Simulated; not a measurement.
**ZnO5: density, localisation and related maps**

The calculation's input:

```
crystal:
  lattice:
    - [3.3322529608, 0.0, 0.0]
    - [-1.6661264804, 2.8858157159, 0.0]
    - [0.0, 0.0, 12.5615552003]
  atoms:
    - { symbol: Zn, position: [0.0, 0.0, 0.0140550316] }
    - { symbol: O, position: [0.6666666667, 0.3333333333, 0.2850746015], spin: -0.61 }
    - { symbol: O, position: [0.6666666667, 0.3333333333, 0.3830714856], spin: -0.61 }
    - { symbol: O, position: [0.0, 0.0, 0.6179717185], spin: 0.61 }
    - { symbol: O, position: [0.0, 0.0, 0.7159368627], spin: 0.61 }
    - { symbol: O, position: [0.3333333333, 0.6666666667, 0.0138903001] }
basis:
  ecutwfc: 420
kpoints:
  mp_grid: { grid: [12, 12, 4] }
hamiltonian:
  xc: pbe
scf:
  occupations: { method: gaussian, width: 0.01 }
output:
  forces: true
  stress: true
  eigenvalues: true
  populations: true
  write_density: true
  write_potential: true
  elf: true
  volumetric_format: npy
magnetization:
  spin_polarized: true
relax:
  adjacent_minimum: "off"
  f_tol: 0.01
  max_steps: 30
  cell: { stress_tol: 0.1, fix: [volume] }
```

Run with:

```sh
dft run input.yaml --threads 1 --pin off --max-ram 2560MiB --backend cpu --events-out ev --progress --plain --runs-dir out
```

Below, planes, directions and counts refer to the conventional cell (a = 3.30 Å, b = 3.30 Å, c = 12.80 Å, α = 90.00°, β = 90.00°, γ = 120.00°).

The fields are those of the run's last geometry, not of the input's.

Space group P3m1; a generated structure, not necessarily the stable one; changed on purpose from its base cell (volume × 1.03, shape and atoms relaxed); spin-polarised.

All numbers below come from DFT PBE, scalar-relativistic, plane waves, PAW.

In a PAW calculation such maps are meaningful between the atoms, not at the nuclei.

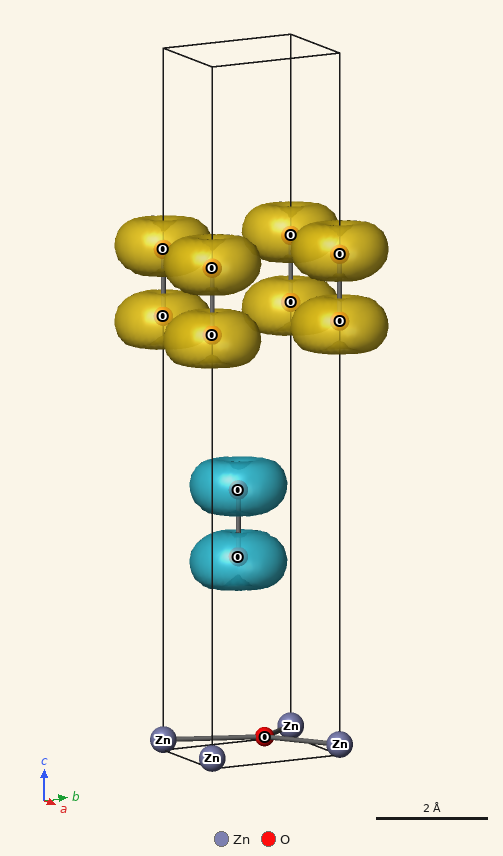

Figure 1. Isosurfaces of the spin density (up minus down) at +0.1 (yellow) and −0.1 e/Å³ (cyan), seen slightly off an axis. Sticks mark near contacts.

Q: Describe the spin distribution.

A: The largest spin moments sit on O: +0.6 μB (×2) and −0.6 μB (×2) in one cell of 6 atoms: ferrimagnetic (opposed moments on unlike sites) in this solution. The cell of the calculation (6 atoms) carries 0.0 μB of net spin moment.

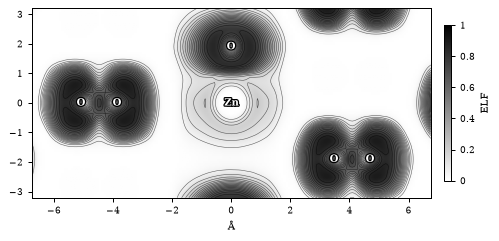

Figure 2. Electron localisation function on the (110) plane of the conventional cell.

Q: Describe what can be read from this map.

A:
- Atoms in the plane: Zn and O.
- O–O (1.22 Å): the ELF peaks at about 0.80 between the atoms (inside overlapping PAW spheres, so only a guide); a covalent bond.
- Zn–O (1.91 Å): the ELF peaks at about 0.85 in the valence shell of O, 0.6 Å from its nucleus, and is about 0.30 at the midpoint: no shared electron pair shows on this line.
- The ELF also peaks beside O, away from the bonds: non-bonding electrons, paired or unpaired.

Cost: the PBE fixed-volume relaxation behind this (6 atoms in its input) took 3.2 min on one thread of Intel Xeon Platinum 8488C (Sapphire Rapids), with a peak memory of 0.7 GiB. The host was shared, so the time is rough. The program was a development build.
